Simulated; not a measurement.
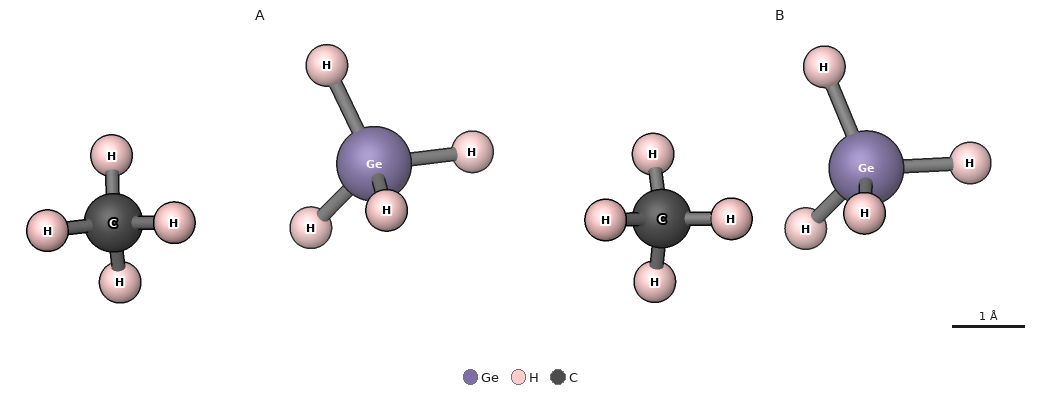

Two geometries of CH₈Ge, drawn at one scale. One is the start of a relaxation, the other its converged end. The picture is a ball-and-stick view, seen at a tilt.

Theory: RKS PBE0/def2-TZVP. (no spin polarisation; force threshold 0.03 eV/Å; at most 50 steps)

### Which geometry has the lower energy?

Structure A is the relaxed one. The run was meant to prepare an end point of a later path (reaction) calculation, from a guessed geometry; whether the relaxed structure still is that end point isn't judged here. The atom that moves furthest after the best rigid fit is an H atom (0.66 Å). By element the largest moves are H 0.66 Å, C 0.44 Å, Ge 0.44 Å. Among the contacts that change: Ge–H 1.518 → 1.534 Å, C–H 1.083 → 1.090 Å, Ge–H 1.540 → 1.535 Å. The energy falls by 3.58 kcal/mol in 7 geometry steps. The largest force component goes from 0.39 to 0.016 eV/Å. The run took 15 s on 4 threads of Arm Neoverse N1, with other jobs on the host, peak memory 0.23 GiB.
